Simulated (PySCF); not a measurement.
C3H5F (Allyl Fluoride)

```tsv
atom	x (Å)	y (Å)	z (Å)
C	-1.3596	-0.0342	-0.2200
C	-0.2070	0.5428	0.0583
C	1.1074	-0.1688	0.1203
F	0.9887	-1.5083	-0.1484
H	-1.4221	-1.0897	-0.4244
H	-2.2791	0.5231	-0.2543
H	-0.1325	1.6015	0.2654
H	1.8077	0.2419	-0.6186
H	1.5509	-0.0844	1.1209
```

Geometry: GFN2-xTB.

All numbers below come from B3LYP/pcSseg-1, SCF density, gas phase, non-relativistic (PySCF 2.14.0).

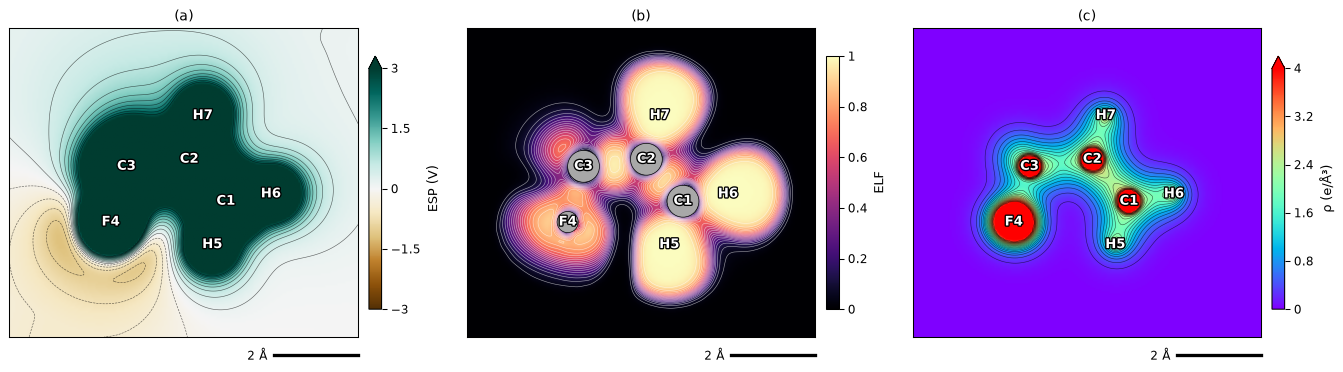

Figure 1. (a) molecular electrostatic potential; (b) ELF; (c) electron density on the plane of atoms C1, C2 and H7. Grey discs cover the atomic cores in the ELF map.

Q: What does the map show?

A: The section cuts through C, F and H sites. C–C (1.32 Å): ρ is about 2.3 e/Å³ halfway; the ELF peaks at about 0.95 between the atoms (a multiple bond). C–F (1.37 Å): ρ is about 2.1 e/Å³ halfway, with its minimum of 1.7 e/Å³ about 0.5 Å from C; the ELF peaks at about 0.85 between the atoms; a shared but strongly polarised pair. C–H (1.08 Å): the density is about 2 e/Å³ at the midpoint; the ELF climbs to about 1 towards the hydrogen, as it does in any bond to H (a covalent bond by its length). C–C (1.50 Å): ρ is about 1.8 e/Å³ halfway; the ELF peaks at about 0.95 between the atoms: localised, covalent bonding. The ELF also peaks beside F4, away from the bonds: lone-pair regions. Outside the dense part of the molecule the potential is most negative (−1.2 V) near F4.

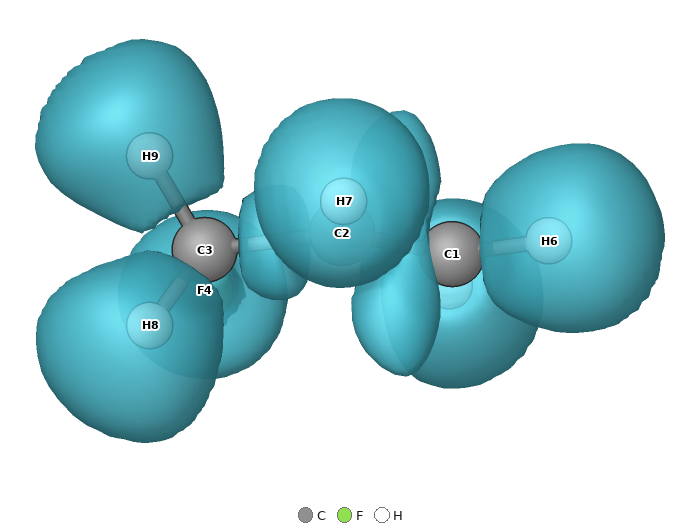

Figure 2. Isosurface of the ELF at 0.75 (cyan), seen from one side. Only the valence region is drawn (cores and ρ < 0.01 e/Å³ removed).

Q: Where are the electrons localised?

A: The ELF exceeds this value in two regions between bonded C–C atoms (shared pairs), five regions around hydrogen nuclei and one region on F in which the atom's valence shell and bonds are merged.

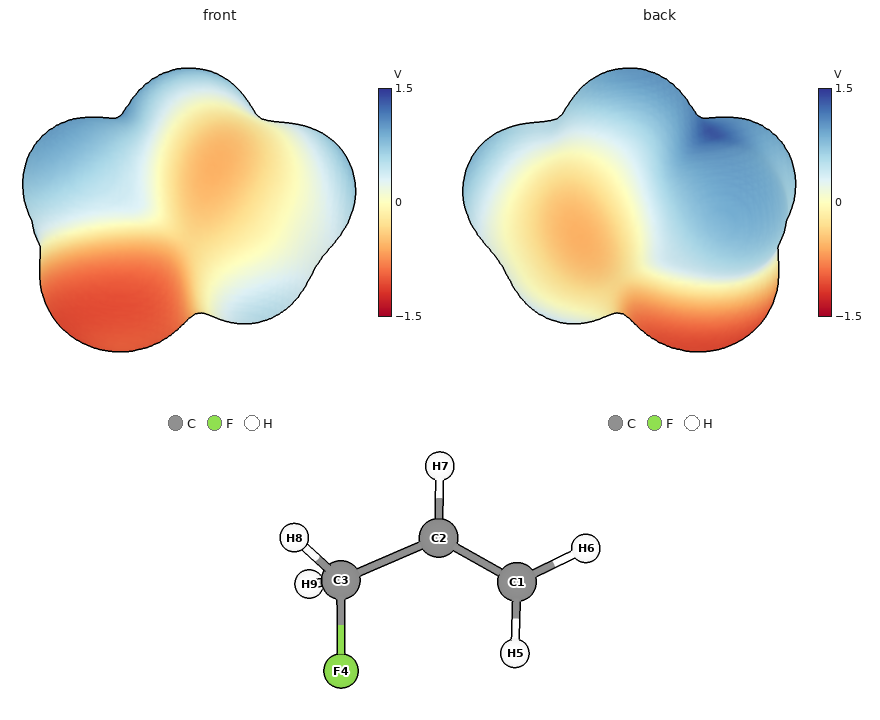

Figure 3. The molecular electrostatic potential painted on the density surface at 0.002 e/bohr³, seen from the front and from behind; the colour scale runs from red (negative) to blue (positive). The bare structure is drawn below in the same view.

Q: Which sites attract a positive test charge, and which a negative one?

A: A positive charge is drawn to the negative regions and a negative charge to the positive ones. The most negative region (about −1.1 V) lies over F4, the most positive (about +1.3 V) over C3.

Q: What dipole moment does the calculation give?

A: Its dipole moment is 1.73 D.

Run time: the B3LYP/pcSseg-1 NMR shielding run behind this (9 atoms in its input) took 4.2 s on one thread of Intel Xeon 6985P-C, with a peak memory of 0.42 GiB. The host was shared with other jobs, which can slow a run.
